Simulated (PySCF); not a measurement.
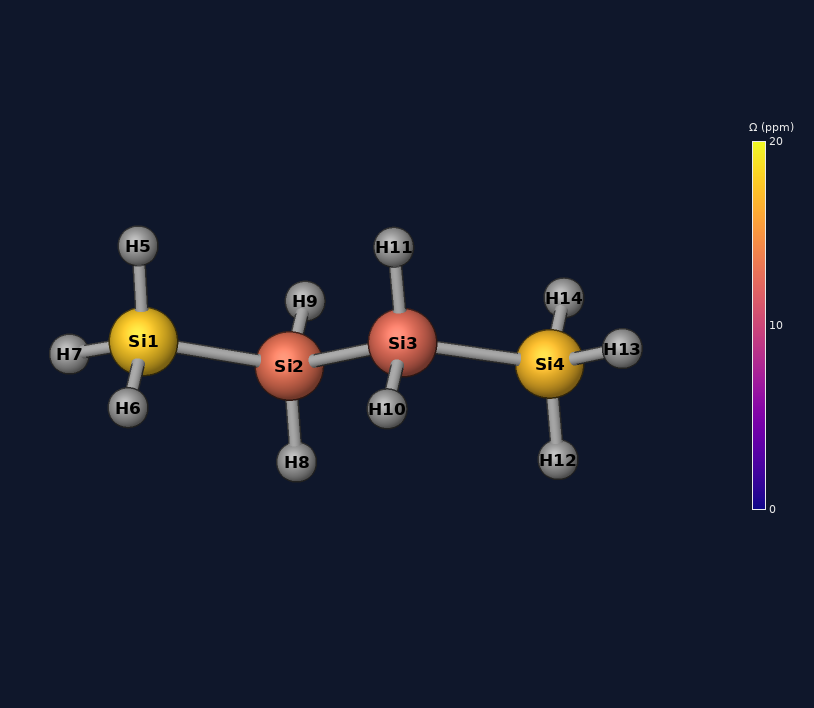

The Si atoms are coloured by the span of their shielding tensor. Computed geometry: PBE0-D3(BJ)/def2-SVP optimisation. No frequency run is at hand to confirm it as a minimum. Method: GIAO PBE0/pcSseg-1 NMR shielding, non-relativistic, gas phase (PySCF 2.14.0). Principal shieldings σ11 ≤ σ22 ≤ σ33, span Ω = σ33 − σ11, skew κ = 3(σiso − σ22)/Ω.

Give the shielding tensors of the Si atoms.

```csv
atom,σ11,σ22,σ33,σiso,Ω,κ
Si1,447.9,450.8,465.7,454.8,17.8,0.67
Si2,457.8,470.5,470.8,466.4,13.0,−0.97
Si3,458.3,469.2,471.0,466.2,12.7,−0.71
Si4,448.2,450.8,465.4,454.8,17.2,0.70
```

Shieldings and span in ppm.

The PBE0/pcSseg-1 NMR shielding run behind this (14 atoms in its input) took 9.1 s of wall time on one thread of Arm Neoverse V2, with a peak memory of 0.72 GiB. The host was shared, so the time is rough.
